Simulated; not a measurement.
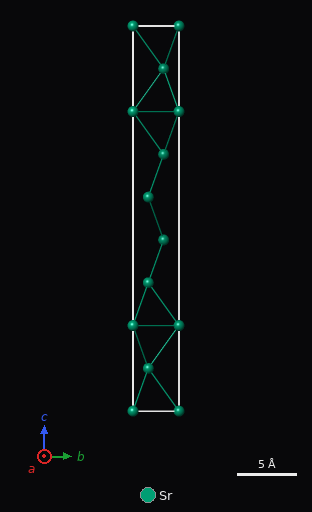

Crystalline Sr (built on the samarium (9R)_166 type), before the relaxation. The picture is a ball-and-stick view of the conventional cell (3 times the calculation's cell), seen along the a axis. Lengths and directions refer to the drawn axes.

Case: samarium (9R) type (R-3m, No. 166).

These are results of an electronic-structure code, DFT r2SCAN, scalar-relativistic, plane waves, PAW, not measurements.

Input file:
```yaml
crystal:
  lattice:
    - [2.2827529686, 1.3179480409, 11.0324018601]
    - [-2.2827529686, 1.3179480409, 11.0324018601]
    - [0.0, -2.6358960819, 11.0324018601]
  atoms:
    - { symbol: Sr, position: [0.0, 0.0, 0.0] }
    - { symbol: Sr, position: [0.22222, 0.22222, 0.22222] }
    - { symbol: Sr, position: [0.77778, 0.77778, 0.77778] }
basis:
  ecutwfc: 500
kpoints:
  mp_grid: { grid: [12, 12, 12] }
hamiltonian:
  xc: r2scan
scf:
  occupations: { method: gaussian, width: 0.1 }
output:
  forces: true
  stress: true
  eigenvalues: true
relax:
  adjacent_minimum: "off"
  f_tol: 0.01
  max_steps: 80
  cell: { stress_tol: 0.05 }
```

> What does the optimiser find from here?

After 4 accepted moves (5 points after the start) the energy has fallen by 0.141 eV per cell of the calculation. The largest force component goes from 0.0058 to 0.0019 eV/Å. The pressure goes from −1.43 to −0.01 GPa. At 1 point the geometry stayed and the basis and grid were re-selected for the new cell (energy shift of 2.2 meV per cell of the calculation at most each time). The largest moves relative to the cell, 0.005 Å, are those of Sr2 and Sr3. Sr3 goes along −c. The volume changes by −14.1 %, with a = b 4.566 → 4.308 Å (−5.6 %), c 33.097 → 31.929 Å (−3.5 %). Some distances before and after: Sr1–Sr1 4.566 → 4.308 Å, Sr1–Sr2 4.525 → 4.329 Å, Sr2–Sr3 4.524 → 4.341 Å. The space group stays R-3m (No. 166). The run took roughly 3 core-minutes on a shared host.

Final geometry:

```
CELL_PARAMETERS angstrom
2.15405 1.24364 10.64316
-2.15405 1.24364 10.64316
0.00000 -2.48728 10.64316
ATOMIC_POSITIONS crystal
Sr 0.00000 0.00000 0.00000
Sr 0.22238 0.22238 0.22238
Sr 0.77762 0.77762 0.77762
```

After the run, drawn alike:

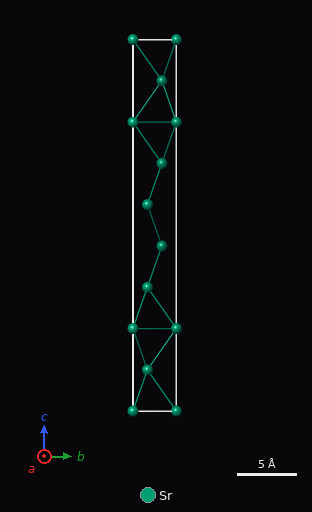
